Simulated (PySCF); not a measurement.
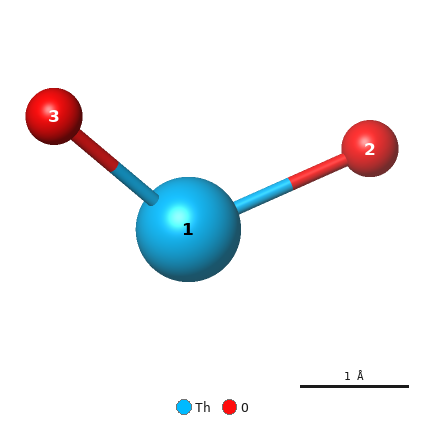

The view is orthographic, and the bar gives the scale. Charge 0, singlet. The computed structure is the end point of a PBE0/RSC97/def2-SVP with core potentials optimisation.

Write Cartesian coordinates in Å in the frame of the picture: x to the right, y up, z towards the viewer, origin at the mean of the atomic positions.

```xyz
3
ThO2
Th  -0.15  -0.60  -0.18
O    1.54   0.15  -0.58
O   -1.39   0.45   0.77
```

The search tried a few shapes and spins; others may lie lower.

The calculation behind this (3 atoms in its input) needed 28 s on 4 threads (processor not recorded).
